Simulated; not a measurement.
# Relaxing random alloy of the zinc-blende GaAs-AlAs line, x = 0.125 (64 atoms), part 3 of 3

Aim: bring random alloy of the zinc-blende GaAs-AlAs line, x = 0.125 (64 atoms) to a nearby minimum of the energy and see what moves.

Kohn-Sham DFT, PBE, PAW (set soft_2), plane waves.

The cell: 28 Ga, 32 As and 4 Al. The host structure and its lattice constant were typed by rule, without a check against the phase diagram. Only the Γ point is sampled in the main run, in a cell whose shortest periodic width is 11 Å.

So far. Step 3 (Cell and atoms relaxed): The relaxation changed the energy by -4.93 meV/atom, and atoms moved by 0.031 Å r.m.s., 0.066 Å at most. Step 6 (K-mesh 2×2×2): Forces differ from those of the single point at the relaxed geometry by 3.6 meV/Å r.m.s.; the energy by -90 meV/atom, the pressure by -0.13 GPa and the gap by +0.014 eV. It took 14 min and 9 cycles; the reference's time can't be set against it, since the two runs asked for unlike analyses.

### 7. Functional HSE06

HSE06 mixes in a quarter of exact exchange at short range, which counters self-interaction, at a higher cost.

This step: Kohn-Sham DFT, HSE06, PAW (set soft_2), plane waves.

input.yaml reads:

```yaml
crystal:
  lattice:
    - [11.49028, -9.0e-05, 0.00023]
    - [-9.0e-05, 11.48732, -0.00015]
    - [0.00023, -0.00015, 11.49232]
  atoms:
    [... the 64 atom lines of step 5 ...]
kpoints:
  mp_grid: { grid: [1, 1, 1] }
hamiltonian:
  xc: hse06
scf:
  occupations: { method: fermi_dirac, width: 0.025 }
output:
  forces: true
  stress: true
  populations: true
  dos:
    method: { smearing: { sigma: 0.08 } }
    de: 0.05
    projected: { site_lists: { Al: [Al], As: [As], Ga: [Ga] } }
  eigenvalues: true
```

Started as:

```bash
> dft run input.yaml --threads 4 --pin off --max-ram 8192MiB --backend cpu --events-out ev --progress --plain --runs-dir out
```

Numbers of over 12 decimals in the logs are rounded to 6 here.

Output:

```text
Warning: output.stress: scf.convergence.dr2_threshold = 1e-7 eV (the SCF's general default) is looser than the 1.6e-9 eV advised for a printed stress (1e-10 eV for each atom of the cell: 64, of which 16 are counted). What an SCF threshold leaves in a stress goes as its square root, and in the free energy as the threshold itself, and one threshold admits the most on a small cell: [...]
Warning: output.stress: scf.exx.energy_threshold = 1e-6 eV is looser than the 1.6e-7 eV advised for a stress under a hybrid functional (1e-8 eV for each atom of the cell: 64, of which 16 are counted). Every SCF of the exchange loop can meet its threshold on dr2 while the loop round them stops early: [...]
exact exchange: scf.exx.singularity resolves to wigner_seitz, which cuts the screened interaction at the faces of the exchange supercell's Wigner-Seitz cell, so that each pair interacts once, at the shortest of its separations (the periodic images that this leaves out come, [...]
[...]
Crystal: 64 atoms, lattice volume = 1516.900 Å³
Basis set: ecut = 420 eV, 29423 PW (Γ), exchange–correlation on 160×160×160 points (8 copies of the dense FFT grid, shifted against one another)
Bands: 514, of which v1, the nominal top of the filled ones, is band 428 counted from 1 (427 counted from 0)
Symmetry: 1 space group operations
[...]
k-points: 1
[...]
SCF iter   1: F=—  HF=-263488.581778 eV  |F-HF|=—  |Δ(HF+E_count)|=         —  Δρ=1.79e-3  dr2=2.82e-2  ethr=1.77e-3  ⟨swp⟩=7.0  Hψ=1959  notcnv=0
[...]
SCF iter   6: F=-263488.591108 eV  HF=-263488.591110 eV  |F-HF|=2.07e-6  |Δ(HF+E_count)|=   1.71e-6  Δρ=2.41e-5  dr2=1.02e-5  ethr=1.25e-9  ⟨swp⟩=5.0  Hψ=2485  notcnv=0  defer=22
SCF 1 stopped early in 6 iterations: F = -263488.591108 eV  dr2 = 1.02e-5
[...]
Exchange kernel: α = 0.2500, screened, ω = 0.2079 Å⁻¹, Wigner–Seitz truncation, v(0) = 964.6384 eV·Å³, q-mesh 1×1×1, nearest image of the exchange supercell L = 11.49 Å, pair-density grid 50×50×50, without the augmentation charges, whose exchange is taken in its separable form (sized by the pseudopotential files, [...]
Frozen-core exchange: fock
SCF iter   1: F=—  HF=-263545.121194 eV  |F-HF|=—  |Δ(HF+E_count)|=         —  Δρ=1.19e-2  dr2=8.26e-1  ethr=1.19e-8  ⟨swp⟩=16.0  Hψ=3283  notcnv=0
[...]
SCF iter   7: F=—  HF=-263544.825943 eV  |F-HF|=—  |Δ(HF+E_count)|=   6.49e-3  Δρ=2.02e-4  dr2=3.16e-4  ethr=7.43e-9  ⟨swp⟩=5.0  Hψ=1879  notcnv=0
SCF iter   8: F=-263544.825740 eV  HF=-263544.825746 eV  |F-HF|=6.73e-6  |Δ(HF+E_count)|=   1.96e-4  Δρ=2.42e-5  dr2=1.36e-5  ethr=7.43e-9  ⟨swp⟩=4.0  Hψ=1542  notcnv=0
SCF 2 stopped early in 8 iterations: F = -263544.825740 eV  dr2 = 1.36e-5
  Residual-converged pass: ⟨swp⟩=3.0  Hψ=1134  notcnv=0  max |occ|·‖R‖ = 6.0e-6 eV (tolerance 6.7e-6 eV)  dr2=1.36e-5  dr2_onsite=1.83e-6  max |Δocc| = 4.4e-16
[...]
hybrid outer 1: dexx = +3.330e-1 eV, tail = 1.63e-3 eV
[...]
Frozen-core exchange: fock
SCF iter   1: F=—  HF=-263544.827853 eV  |F-HF|=—  |Δ(HF+E_count)|=         —  Δρ=5.91e-5  dr2=7.47e-5  ethr=9.52e-7  ⟨swp⟩=11.0  Hψ=1335  notcnv=0
[...]
SCF iter   7: F=—  HF=-263544.827897 eV  |F-HF|=—  |Δ(HF+E_count)|=   7.97e-8  Δρ=6.34e-7  dr2=2.34e-8  ethr=3.46e-11  ⟨swp⟩=4.0  Hψ=1106  notcnv=0  defer=28
SCF iter   8: F=-263544.827897 eV  HF=-263544.827897 eV  |F-HF|=8.15e-10  |Δ(HF+E_count)|=   3.38e-9  Δρ=2.70e-7  dr2=5.84e-9  ethr=3.78e-12 (applied; sched 2.20e-12)  ⟨swp⟩=4.0  Hψ=1061  notcnv=0  defer=28
SCF 3 converged in 8 iterations: F = -263544.827897 eV  dr2 = 5.84e-9
[...]
hybrid outer 2: dexx = +3.451e-5 eV, tail = 6.53e-7 eV, Δε = 2.53e-3 eV (about 7.55e-5 eV left of the loop's levels), ΔF = 4.99e-3 eV/Å (tail 8.21e-4)
[...]
Frozen-core exchange: fock
SCF iter   1: F=—  HF=-263544.827895 eV  |F-HF|=—  |Δ(HF+E_count)|=         —  Δρ=1.59e-6  dr2=5.21e-8  ethr=3.81e-10  ⟨swp⟩=20.0  Hψ=1725  notcnv=21
[...]
SCF iter   2: F=-263544.827894 eV  HF=-263544.827895 eV  |F-HF|=3.20e-9  |Δ(HF+E_count)|=   7.39e-9  Δρ=5.42e-7  dr2=9.63e-9  ethr=9.63e-12 (applied; sched 4.51e-12)  ⟨swp⟩=3.0  Hψ=1380  notcnv=0
SCF 4 converged in 2 iterations: F = -263544.827894 eV  dr2 = 9.63e-9
[...]
hybrid SCF converged: 3 outer / 18 inner (+6 warm-up), last move |dexx| = 1.98e-8 eV, tail = 2.06e-8 eV
Stability not checked: this state was not tested for a lower state beside it, because the functional holds exact exchange (a hybrid, or Hartree-Fock), whose exchange loop this test does not read (fock_operator; see scf.lower_state_search)
Free energy (F): -263544.827895 eV
Frozen-core exchange: fock
[...]
Internal energy: -263544.827895 eV  (E = F + TS)
E sigma→0 (E₀):  -263544.827895 eV
Fermi energy:    7.588619 eV
[...]
Σ components = -263544.827895   (vs F -263544.827895, Δ=5.82e-11)
--- Forces (eV/Å), atoms counted from 1 ---
  atom   1  Ga     0.00212264     0.00085409     0.00044654
  atom   2  As    -0.00488349    -0.00689622    -0.00228696
  atom   3  Ga    -0.00159676     0.00231890    -0.00012285
  atom   4  As    -0.02262615    -0.02077936     0.02279206
[...]
atom  64  As    -0.00084735     0.00139250    -0.00811327
  max |Σ_I F_I| component: 5.03e-5 eV/Å
--- Stress (GPa, compression-positive) ---
       -2.025790       0.001561      -0.003220
        0.001561      -2.009952       0.001542
       -0.003220       0.001542      -2.043087
  P = ⅓ Tr σ = -2.0263 GPa (-20.263 kbar)
--- Band table (eV) ---
[...]
--- Löwdin populations: 64 sites ---
  site symbol       q [e]
     0     Ga     12.8752
     1     As     15.0823
     2     Ga     12.8729
[...]
63     As     15.0830
  spilling = 0.001580 (of n_electrons = 856.000000)
```

It took 26 min on 4 threads of Intel Xeon at 2.50GHz (Skylake/Cascade Lake), shared host; peak memory 5.5 GiB.

The program notes that the exchange threshold is loose for the stress and the SCF threshold is loose for the stress.

Geometry and reference: those of the single point at the relaxed geometry.

Forces differ from those of the single point at the relaxed geometry by 11 meV/Å r.m.s.; the pressure by -2.1 GPa and the gap by +0.92 eV. It took 26 min and 24 cycles; the reference's time can't be set against it, since the two runs asked for unlike analyses.

Numbers from this run:

- free energy: -263544.8279 eV
- free energy per atom: -4117.8879 eV/atom
- SCF cycles: 24
- pressure: -2.026 GPa
- r.m.s. force component: 0.01156 eV/Å
- longest force: 0.0489 eV/Å
- Fermi energy: 7.589 eV
- gap (highest filled to lowest empty level): 1.25 eV
- spilling of the projection: 0.00158

Löwdin charges by element (they lack the spilled electrons, 0.021 e an atom on average):

```csv
element,coordination,atoms,mean charge (e),spread,least,most
Al,all,4,0.43,7.0e-4,0.429,0.431
As,all,32,-0.122,0.0479,-0.239,-0.0823
Ga,all,28,0.127,0.0011,0.125,0.129
```

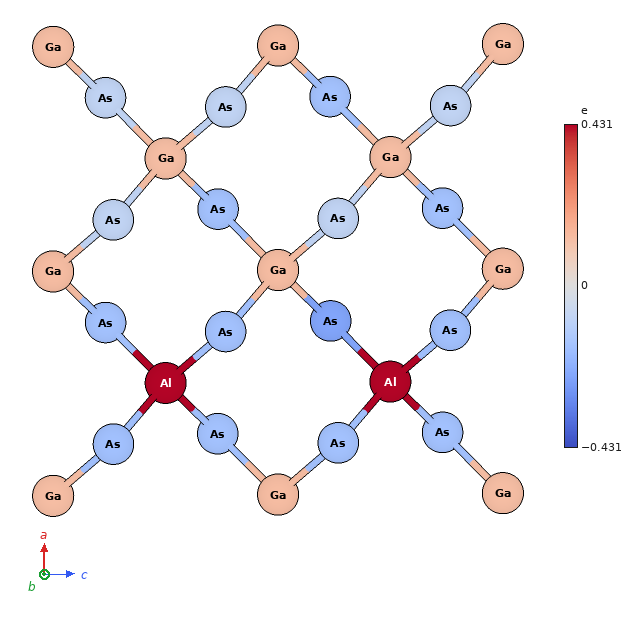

Atoms coloured by Löwdin charge. Drawn is a slice 5 Å thick, seen along the normal of the ac plane.

Charge against the make-up of the first shell:

```csv
Ga neighbours of As,atoms,mean charge (e)
2,2,-0.239
3,12,-0.161
4,18,-0.083
```

Density of states as counts of states in windows of 1 eV (from the Fermi level), total and the larger projections:

```
from (eV)  to (eV)  total  As p  Ga p  Ga s  As s
      -10       -8    0.0   0.0   0.0   0.0   0.0
       -8       -7   26.0  11.8   1.3  11.6   0.3
       -7       -6   23.8  10.6   1.9   7.3   2.4
       -6       -5    0.2   0.1   0.0   0.0   0.0
       -5       -4   34.0  19.6   6.8   3.4   2.2
       -4       -3   38.0  22.6  12.4   0.6   0.2
       -3       -2   24.1  16.8   6.2   0.0   0.0
       -2       -1   39.9  29.3   9.2   0.0   0.0
       -1        0    6.0   5.1   0.7   0.0   0.0
        0        1    2.8   0.1   0.2   1.3   0.9
        1        2   19.7   3.4   5.2   4.6   3.1
        2        3   30.9   6.9  10.6   6.7   2.5
        3        4   21.9   4.4   8.0   2.0   2.5
        4        5   38.0  11.9  13.4   3.3   0.0
```

Between -26 and -10 eV lie 344 more states.

The stored curve holds about 536 of the 856 electrons; the rest, give or take the few that broadening carries across the Fermi level, lie in deeper levels below its range.

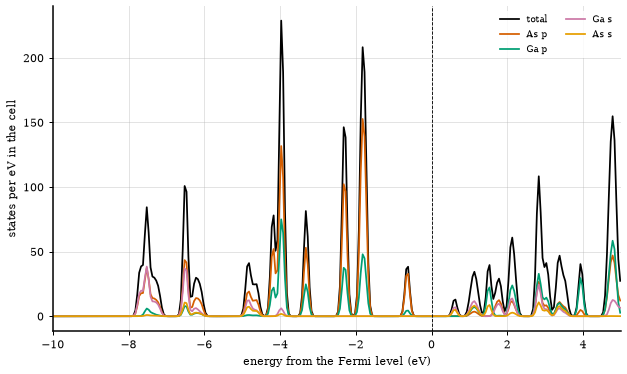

Total and projected density of states, with the broadening of the input.

The levels nearest the highest filled one (over half full), pooled over k-points and spins:

```csv
level less the highest filled one (eV),occupation
-1.11,2
-1.10,2
-1.10,2
-0.0031,2
-0.001,2
0,2
1.25,0
1.67,0
1.76,0
1.77,0
1.86,0
2.15,0
```

### 8. Functional r2SCAN (500 eV)

The meta-GGA r2SCAN uses the kinetic energy density as well as the density and its gradient. Besides, the cutoff goes from 420 to 500 eV.

This step: Kohn-Sham DFT, r2SCAN, PAW (set soft_2), plane waves.

Edit input.yaml of step 7 so:

```diff
@@ -10,3 +10,3 @@
 hamiltonian:
-  xc: hse06
+  xc: r2scan
 scf:
```

Output:

```text
[...]
Crystal: 64 atoms, lattice volume = 1516.900 Å³
Basis set: ecut = 500 eV, 38497 PW (Γ), exchange–correlation on 360×360×360 points (64 copies of the dense FFT grid, shifted against one another)
Bands: 514, of which v1, the nominal top of the filled ones, is band 428 counted from 1 (427 counted from 0)
Symmetry: 1 space group operations
[...]
k-points: 1
[...]
SCF iter   1: F=—  HF=-263979.932366 eV  |F-HF|=—  |Δ(HF+E_count)|=         —  Δρ=8.89e-3  dr2=5.69e-1  dr2_τ=1.57e-1  ethr=1.77e-3  ⟨swp⟩=6.0  Hψ=1865  notcnv=0
[...]
SCF iter   8: F=—  HF=-263980.273488 eV  |F-HF|=—  |Δ(HF+E_count)|=   5.28e-7  Δρ=3.74e-6  dr2=6.20e-7  dr2_τ=4.41e-9  ethr=3.30e-10  ⟨swp⟩=2.0  Hψ=850  notcnv=0  defer=81
SCF iter   9: F=-263980.273488 eV  HF=-263980.273488 eV  |F-HF|=2.40e-8  |Δ(HF+E_count)|=   9.99e-8  Δρ=1.78e-6  dr2=6.34e-8  dr2_τ=3.56e-10  ethr=1.17e-11  ⟨swp⟩=9.0  Hψ=2876  notcnv=0
SCF 1 converged in 9 iterations: F = -263980.273488 eV  dr2 = 6.34e-8
[...]
SCF converged after 9 iterations
Free energy (F): -263980.273488 eV
[...]
Internal energy: -263980.273488 eV  (E = F + TS)
E sigma→0 (E₀):  -263980.273488 eV
Entropy (-TS):   -0.000000 eV (-0.000 meV/atom)
Fermi energy:    7.558965 eV
[...]
Σ components = -263980.273488   (vs F -263980.273488, Δ=0.00e0)
--- Forces (eV/Å), atoms counted from 1 ---
  atom   1  Ga     0.00260850    -0.00006471     0.00186061
  atom   2  As    -0.00238083    -0.00240964    -0.00154960
  atom   3  Ga    -0.00216760    -0.00511426     0.00147569
  atom   4  As    -0.03162838    -0.03115349     0.03033917
[...]
atom  64  As    -0.00027830     0.00112030    -0.00324343
  max |Σ_I F_I| component: 2.15e-5 eV/Å
--- Stress (GPa, compression-positive) ---
       -2.546813       0.002229      -0.001950
        0.002229      -2.532517       0.001463
       -0.001950       0.001463      -2.562169
  P = ⅓ Tr σ = -2.5472 GPa (-25.472 kbar)
--- Band table (eV) ---
[...]
--- Löwdin populations: 64 sites ---
  site symbol       q [e]
     0     Ga     12.8776
     1     As     15.0788
     2     Ga     12.8751
[...]
63     As     15.0795
  spilling = 0.001624 (of n_electrons = 856.000000)
```

It took 2.9 min on 4 threads; peak memory 4.8 GiB; 8.4 min of CPU time.

Geometry and reference: those of the single point at the relaxed geometry.

Forces differ from those of the single point at the relaxed geometry by 15 meV/Å r.m.s.; the pressure by -2.6 GPa and the gap by +0.49 eV. It took 2.9 min and 9 cycles; the reference's time can't be set against it, since the two runs asked for unlike analyses.

### 9. Functional PBEsol

PBEsol restores the gradient expansion of exchange for slowly varying densities and usually gives shorter bonds in solids than PBE.

This step: Kohn-Sham DFT, PBEsol, PAW (set soft_2), plane waves.

Edit input.yaml of step 8 so:

```diff
@@ -10,3 +10,3 @@
 hamiltonian:
-  xc: r2scan
+  xc: pbesol
 scf:
```

Output:

```text
[...]
Crystal: 64 atoms, lattice volume = 1516.900 Å³
Basis set: ecut = 420 eV, 29423 PW (Γ), exchange–correlation on 160×160×160 points (8 copies of the dense FFT grid, shifted against one another)
Bands: 514, of which v1, the nominal top of the filled ones, is band 428 counted from 1 (427 counted from 0)
Symmetry: 1 space group operations
[...]
k-points: 1
[...]
SCF iter   1: F=—  HF=-260939.037684 eV  |F-HF|=—  |Δ(HF+E_count)|=         —  Δρ=1.22e-3  dr2=4.30e-2  ethr=1.77e-3  ⟨swp⟩=6.0  Hψ=1844  notcnv=0  defer=1
[...]
SCF iter   7: F=—  HF=-260938.978344 eV  |F-HF|=—  |Δ(HF+E_count)|=   3.71e-6  Δρ=4.91e-6  dr2=4.07e-7  ethr=3.06e-10  ⟨swp⟩=2.0  Hψ=868  notcnv=0  defer=75
SCF iter   8: F=-260938.978344 eV  HF=-260938.978344 eV  |F-HF|=1.25e-8  |Δ(HF+E_count)|=   2.93e-7  Δρ=1.97e-6  dr2=3.37e-8  ethr=1.17e-11  ⟨swp⟩=12.0  Hψ=2888  notcnv=0
SCF 1 converged in 8 iterations: F = -260938.978344 eV  dr2 = 3.37e-8
[...]
SCF converged after 8 iterations
Free energy (F): -260938.978344 eV
[...]
Internal energy: -260938.972194 eV  (E = F + TS)
E sigma→0 (E₀):  -260938.975269 eV
Entropy (-TS):   -0.006151 eV (-0.096 meV/atom)
Fermi energy:    7.404474 eV
[...]
Σ components = -260938.978344   (vs F -260938.978344, Δ=0.00e0)
--- Forces (eV/Å), atoms counted from 1 ---
  atom   1  Ga     0.00235711    -0.00039429     0.00175315
  atom   2  As     0.00087468     0.00238651     0.00025695
  atom   3  Ga    -0.00194245    -0.00195865     0.00124857
  atom   4  As    -0.04583095    -0.04455247     0.04037810
[...]
atom  64  As     0.00082625     0.00168486     0.00275542
  max |Σ_I F_I| component: 4.67e-6 eV/Å
--- Stress (GPa, compression-positive) ---
       -2.664884       0.004369       0.002965
        0.004369      -2.652242       0.001056
        0.002965       0.001056      -2.678996
  P = ⅓ Tr σ = -2.6654 GPa (-26.654 kbar)
--- Band table (eV) ---
[...]
--- Löwdin populations: 64 sites ---
  site symbol       q [e]
     0     Ga     12.9300
     1     As     15.0313
     2     Ga     12.9274
[...]
63     As     15.0318
  spilling = 0.001447 (of n_electrons = 856.000000)
```

Elapsed: 76 s, on 4 threads; peak memory 2.3 GiB; 3 min of CPU time.

Geometry and reference: those of the single point at the relaxed geometry.

Forces differ from those of the single point at the relaxed geometry by 21 meV/Å r.m.s.; the pressure by -2.7 GPa and the gap by -0.075 eV.

### 10. What each setting buys

Each row is set against the single point at the relaxed geometry (Kohn-Sham DFT, PBE, PAW (set soft_2), plane waves; r.m.s. force component 0.00211 eV/Å). Energies are set beside the reference only for runs with its functional, potentials and electron count. Times are for 4 threads of Intel Xeon at 2.50GHz (Skylake/Cascade Lake), shared host. The reference's time includes grids, which some other runs skip.

| run | Δ force, r.m.s. (meV/Å) | Δ energy (meV/atom) | Δ pressure (GPa) | Δ gap (eV) | cycles | time | host memory (GiB) |
| --- | --- | --- | --- | --- | --- | --- | --- |
| reference | - | - | - | - | 9 | 1.9 min | 2.3 |
| k-mesh 2×2×2 | 3.63 | -89.5 | -0.129 | 0.0143 | 9 | 14 min | 6.0 |
| functional HSE06 | 11.3 | - | -2.06 | 0.920 | 24 | 26 min | 5.5 |
| functional r2SCAN (500 eV) | 15.4 | - | -2.58 | 0.487 | 9 | 2.9 min | 4.8 |
| functional PBEsol | 21.0 | - | -2.70 | -0.0746 | 8 | 76 s | 2.3 |

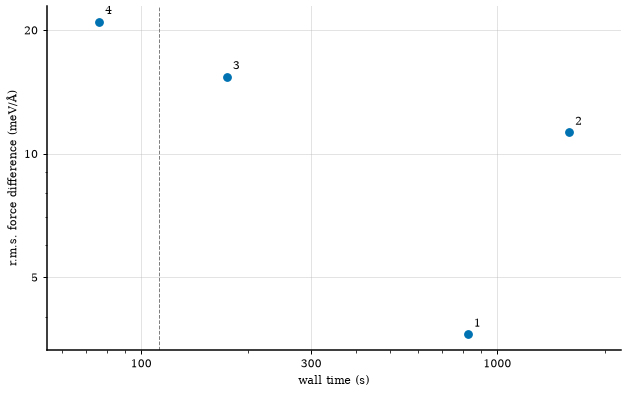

Force difference from the reference against wall time; the dashed line marks the reference's time. Points: 1 k-mesh 2×2×2; 2 functional HSE06; 3 functional r2SCAN (500 eV); 4 functional PBEsol.

### 11. Summary of results

```json
{"energy change in the relaxation": "-4.934 meV/atom", "r.m.s. displacement": "0.031 Å", "largest displacement": "0.066 Å", "free energy per atom": "-4117.0088 eV/atom", "density": "4.88 g/cm³", "pressure": "0.03303 GPa", "r.m.s. force component": "0.00211 eV/Å", "gap (highest filled to lowest empty level)": "0.3307 eV", "wall time of the 7 DFT runs": "52 min"}
```

What this shows: Relaxation lowers the energy by 4.93 meV/atom and moves atoms by 0.031 Å r.m.s.; the r.m.s. force component goes from 0.21 to 0.0021 eV/Å. Displacements are taken in the final cell, so they leave out its strain. By the final cutoffs no bond was broken or made. The cell shrank by 0.1 % in volume. From the first step to the last the energy fell by 0.316 eV, across changes of basis, and the largest move was 0.07 Å (As42). The As-Al bonds change most in mean length: from 2.490 Å (spread 0.022) to 2.481 Å (spread 0.001). By these cutoffs all Al atoms have 4, all As atoms have 4 and all Ga atoms have 4 bonded neighbours. Between filled and empty levels lie 0.331 eV (at Γ alone); a semilocal functional tends to put such gaps too low.

Among the changes of functional, dispersion, potentials or spin set against this reference, functional PBEsol moves the forces most, by 21 meV/Å r.m.s. The gap changes by +0.92 eV with HSE06.

[Logs are printed without paths, hosts, clocks, repeated set-up lines and the standing remarks that a program may print on its own settings, such as how far it seeks lower states.]

[Hosts, paths, dates, database ids (printed as entryN), source tags and the programs' standing remarks are cut or masked in the printed files.]
